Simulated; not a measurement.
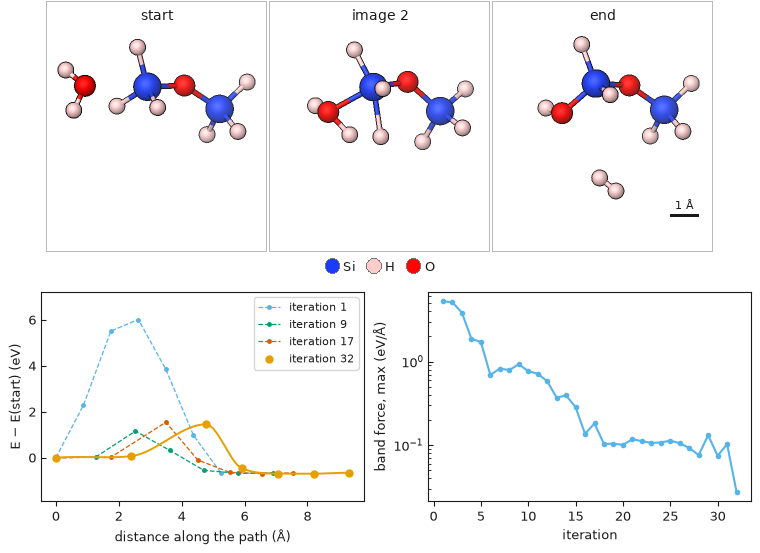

NEB run on Si$_{2}$H$_{8}$O$_{2}$, made up of Si2H6O and H₂O. Images are numbered from 0 (start) to 6 (end). The plot follows the band through its iterations. A ball-and-stick model, seen at a tilt.

Computed with RKS PBE0-D4/def2-SVP.

Input file:
```yaml
crystal:
  periodic: [false, false, false]
  atoms:
    - {symbol: Si, position_ang: [0.339158, 0.013086, 0.387205]}
    - {symbol: H, position_ang: [1.337473, -0.614088, -0.516822]}
    - {symbol: O, position_ang: [-1.113114, -0.711922, 0.105571]}
    - {symbol: Si, position_ang: [-2.408972, -0.800370, -0.875811]}
    - {symbol: H, position_ang: [0.660421, -0.247100, 1.807770]}
    - {symbol: H, position_ang: [0.197730, 1.460246, 0.095492]}
    - {symbol: H, position_ang: [3.243237, 1.536907, 0.174429]}
    - {symbol: O, position_ang: [2.798571, 1.247432, 0.974887]}
    - {symbol: H, position_ang: [-2.855554, 0.560818, -1.279903]}
    - {symbol: H, position_ang: [-3.510157, -1.482274, -0.151200]}
    - {symbol: H, position_ang: [-2.081622, -1.574943, -2.103273]}
    - {symbol: H, position_ang: [3.392828, 0.612108, 1.381754]}
basis:
  gaussian: {orbitals: def2-SVP}
hamiltonian: {xc: pbe0, dispersion: d4}
neb:
  images: 5
  climbing: true
  max_iterations: 40
  initial_path: idpp
  final_atoms:
    - {symbol: Si, position_ang: [0.354161, 0.516574, 1.426494]}
    - {symbol: H, position_ang: [1.037301, 1.002295, -2.410001]}
    - {symbol: O, position_ang: [-0.662521, -0.535368, 0.709811]}
    - {symbol: Si, position_ang: [-1.482841, -0.923752, -0.652920]}
    - {symbol: H, position_ang: [0.348833, 0.180986, 2.870494]}
    - {symbol: H, position_ang: [-0.083145, 1.904330, 1.161486]}
    - {symbol: H, position_ang: [1.420217, 0.917819, -1.773672]}
    - {symbol: O, position_ang: [1.874385, 0.426313, 0.817611]}
    - {symbol: H, position_ang: [-1.918229, 0.306500, -1.364088]}
    - {symbol: H, position_ang: [-2.672065, -1.721221, -0.265385]}
    - {symbol: H, position_ang: [-0.618847, -1.730857, -1.551186]}
    - {symbol: H, position_ang: [2.402750, -0.343721, 1.031457]}
```

Launched with:
```bash
dft run in.yaml --threads 4 --pin off --events-out ev --progress --plain --max-ram 9574MiB
```

Judge this run.

The run is converged, with reservations. The band converged in 32 iterations. The largest component of the band force went from 5.3 to 0.028 eV/Å. The climbing image converged on the top of the path. The largest force component is 0.61 eV/Å at the start and 0.50 eV/Å at the end; unless such forces sit on atoms held in place, that end is no minimum, and the barrier measured from it can be far off. The first iteration put the highest image at 6.01 eV. Forward barrier 1.46 eV, backward barrier 2.11 eV, with image 2 at the top; the reaction energy is −0.66 eV. Image 5 lies below both ends, at −0.69 eV, so an end isn't at the bottom of its valley.

Limits of the set-up: the start holds two separate molecules, 2.7 Å apart at their closest, whose relative position is a soft coordinate.

Cost: 8.6 min on 4 threads of Intel Xeon @ 2.50GHz, with other jobs on the host.
